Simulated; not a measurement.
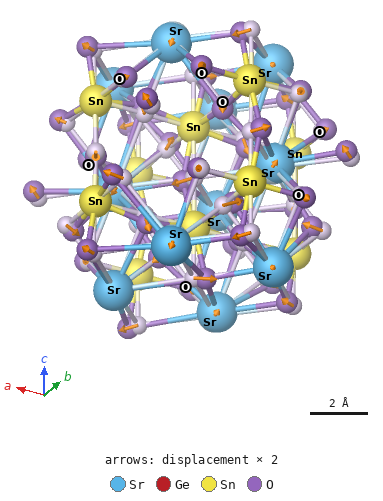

A relaxation of a defect cell of composition Sr7GeSn7O24. The starting structure is drawn faded, the final one solid; orange arrows show the displacements, 2 times their true length.

Style: ball-and-stick. Shown: the atoms within 5.8 Å of the atom that moves most (axes of the cell of the calculation), from a free direction.

Computed with an electronic-structure code, DFT, PBEsol, PAW, plane waves.

Input
```yaml
crystal:
  lattice:
    - [8.116700, 0.000000, 0.000000]
    - [0.000000, 8.116700, 0.000000]
    - [0.000000, 0.000000, 8.116700]
  atoms:
    - { symbol: Sr, position: [0.998993, 0.001563, 0.504753] }
    - { symbol: Sr, position: [0.000808, 0.503608, 0.999882] }
    - { symbol: Sr, position: [0.001744, 0.499181, 0.494378] }
    - { symbol: Sr, position: [0.499811, 0.000355, 0.001507] }
    - { symbol: Sr, position: [0.501031, 0.997319, 0.502034] }
    - { symbol: Sr, position: [0.496498, 0.500259, 0.000815] }
    - { symbol: Sr, position: [0.500758, 0.494547, 0.502660] }
    - { symbol: Ge, position: [0.250555, 0.250402, 0.247264] }
    - { symbol: Sn, position: [0.253224, 0.252289, 0.752880] }
    - { symbol: Sn, position: [0.252236, 0.756648, 0.250001] }
    - { symbol: Sn, position: [0.249856, 0.748970, 0.751044] }
    - { symbol: Sn, position: [0.746117, 0.254344, 0.246915] }
    - { symbol: Sn, position: [0.748964, 0.248137, 0.751744] }
    - { symbol: Sn, position: [0.755048, 0.751530, 0.242171] }
    - { symbol: Sn, position: [0.752224, 0.752751, 0.750589] }
    - { symbol: O, position: [0.249532, 0.251795, 0.998805] }
    - { symbol: O, position: [0.246440, 0.248951, 0.499741] }
    - { symbol: O, position: [0.242756, 0.749456, 0.999325] }
    - { symbol: O, position: [0.254818, 0.749740, 0.496475] }
    - { symbol: O, position: [0.747781, 0.249232, 0.999778] }
    - { symbol: O, position: [0.747414, 0.248182, 0.501955] }
    - { symbol: O, position: [0.750991, 0.751305, 0.998067] }
    - { symbol: O, position: [0.752333, 0.749739, 0.504527] }
    - { symbol: O, position: [0.001875, 0.247586, 0.247948] }
    - { symbol: O, position: [0.000673, 0.249312, 0.751069] }
    - { symbol: O, position: [0.000042, 0.751378, 0.249833] }
    - { symbol: O, position: [0.998653, 0.751275, 0.753042] }
    - { symbol: O, position: [0.506414, 0.246007, 0.250986] }
    - { symbol: O, position: [0.503725, 0.251068, 0.748076] }
    - { symbol: O, position: [0.503385, 0.751943, 0.249808] }
    - { symbol: O, position: [0.501082, 0.749925, 0.746973] }
    - { symbol: O, position: [0.249179, 0.000941, 0.245654] }
    - { symbol: O, position: [0.249527, 0.001326, 0.752625] }
    - { symbol: O, position: [0.251869, 0.501778, 0.253509] }
    - { symbol: O, position: [0.250814, 0.503358, 0.748197] }
    - { symbol: O, position: [0.747686, 0.998835, 0.250833] }
    - { symbol: O, position: [0.747750, 0.003763, 0.747685] }
    - { symbol: O, position: [0.749983, 0.500839, 0.253053] }
    - { symbol: O, position: [0.749971, 0.499152, 0.749340] }
  symmetry: { detect: false }
kpoints:
  mp_grid: { grid: [1, 1, 1], shift: [0.25, 0.25, 0.25] }
hamiltonian:
  xc: pbesol
scf:
  occupations: { method: fermi_dirac, width: 0.01 }
relax:
  f_tol: 0.03
  max_steps: 80
  escape_saddle: false
  adjacent_minimum: "off"
output:
  forces: true
  eigenvalues: true
  populations: true
```

Command:
```bash
dft run in.yaml --threads 8 --pin off --max-ram 118750MiB --runs-dir r --events-out ev --progress --plain --backend cuda --devices 0,
```

What did the optimiser do to the structure, and how much energy did it gain?

The atom that moves furthest is O22 (0.50 Å along [1 −2 0]). By element the largest moves are O 0.50 Å, Sr 0.20 Å, Sn 0.08 Å, Ge 0.03 Å. The cell doesn't change. Among the contacts that change: Sr1–O37 2.837 → 3.464 Å, Sr4–O22 2.871 → 3.472 Å, Sr2–O27 2.838 → 3.352 Å, Sr5–O31 2.826 → 3.332 Å. Bond angles that change, for instance: Sn14–O22–Sn15 178.7° → 151.8°, Sn11–O27–Sn15 179.0° → 152.9°, Sn13–O37–Sn15 177.9° → 152.3°. The energy falls by 3.118 eV per cell of the calculation in 14 geometry steps. Largest force component: 3.5 eV/Å at the start, 0.012 eV/Å at the end. Cost: 19 s on 1 × NVIDIA GB300 Max-Q with 8 threads of Arm Neoverse-V2, peak memory 1.9 GiB.

Limits of the set-up: the periodic images lie only 8.1 Å apart, so the values are limited by the cell's size.
